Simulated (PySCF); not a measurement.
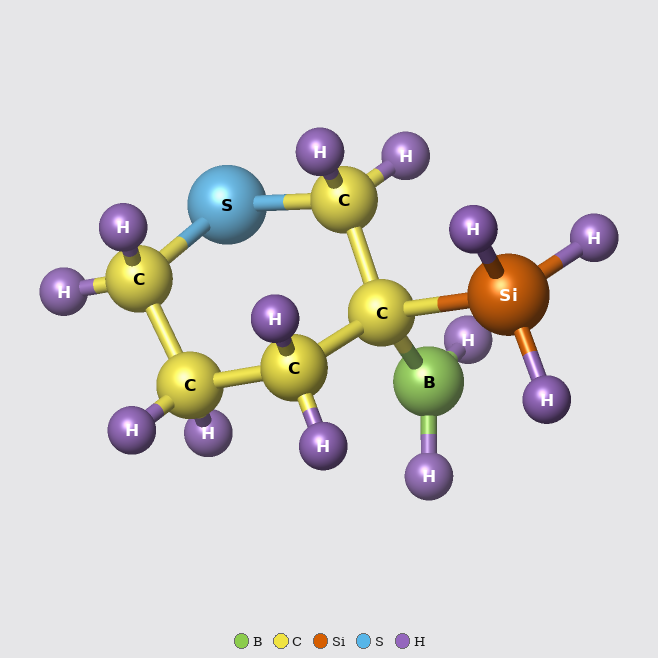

The geometry was computed by an optimisation with GFN2-xTB. No frequency run is at hand to confirm it as a minimum. Properties computed with PBE0/pcSseg-1, gas phase (PySCF 2.14.0).

Computed properties:

The species is C₅H₁₃BSSi (`B[C@]1([SiH3])CCCSC1`).
- dipole moment: 2.03 D
- HOMO energy (Kohn–Sham orbital): −6.36 eV
- LUMO energy (Kohn–Sham orbital): −1.46 eV
- HOMO–LUMO gap: 4.90 eV

The geometry is semi-empirical. Around B, Si such bond lengths and angles can be off by a tenth of an ångström or more and by several degrees, and values that hang on the shape move with them.

The PBE0/pcSseg-1 NMR shielding run behind this (21 atoms in its input) took 66 s on one thread of Arm Neoverse V1, with a peak memory of 0.96 GiB. The host was shared, so the time is rough.
